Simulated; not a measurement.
# Single-point calculation of CHO2 (charge −1)

The run: single-point calculation of CHO2 (formate(1-)), charge −1, SMILES O=C[O-]. Method and program: r2SCAN0/STO-3G, RKS.

The geometry comes from this level: PBE0-D4/def2-TZVPD.

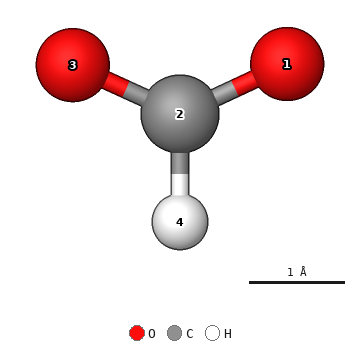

*The structure as given in the input (ball-and-stick view, seen on its broad side; atoms are numbered from 1 in the order of the input).*

Bond lengths as drawn: C–H 1.14 Å and C–O 1.25 Å.

**Summary**

| quantity | value |
| --- | --- |
| outcome | converged |
| total energy | −186.330942 hartree |
| basis functions | 16 |
| SCF solution under orbital rotations | stable |
| hardware | 1 thread of Intel Xeon (Granite Rapids), 64 GiB of memory available, shared host |
| wall time | 0.85 s |
| peak memory | 0.13 GiB |

**Input**
```yaml
crystal:
  periodic: [false, false, false]
  atoms:
    - {symbol: O, position_ang: [-1.183780, 0.021190, 0.418310]}
    - {symbol: C, position_ang: [-0.008510, -0.020630, 0.007780]}
    - {symbol: O, position_ang: [0.790720, -0.973690, -0.058790]}
    - {symbol: H, position_ang: [0.401570, 0.973130, -0.367300]}
basis:
  gaussian:
    orbitals: STO-3G
total_charge: -1
hamiltonian:
  xc: {name: r2SCAN0}
accuracy: high
```

Run as:
```bash
dft run job.yaml --threads 1 --pin off --max-ram 3480MiB --events-out events.jsonl --progress --plain --runs-dir runs
```

**The program's output**
```
Functional definition: r2SCAN0
  name "r2SCAN0"
  parameter a = 0.25
  parameter k0 = 0.174
  parameter k1 = 0.065
  parameter a1 = 4.9479
  exchange = (1 - a)*r2scan_x(k0 = k0, k1 = k1, a1 = a1) + a*exact_x
  correlation = r2scan_c
276 factors; integrals over basis functions are off by at most 2.1e-8 eV
mean field evaluation 1: about -5067.7302 eV, gradient 3.0e1 eV
mean field evaluation 2: about -5067.2826 eV, gradient 3.4e1 eV
mean field evaluation 4: about -5070.3277 eV, gradient 2.3e-1 eV
mean field evaluation 8: about -5070.3232 eV, gradient 9.6e-4 eV
mean field -5070.32322239 eV, -186.3309416341 hartree, gradient 5.2e-8 eV, S^2 0.000000; 0 other end points of the search recorded, 0 dependent functions left out
reference -5070.32322255 eV, -186.3309416403 hartree; 12, 12 occupied and 4, 4 virtual orbitals, 276 factors
Total energy: -5070.32322255 eV, -186.3309416403 hartree
```
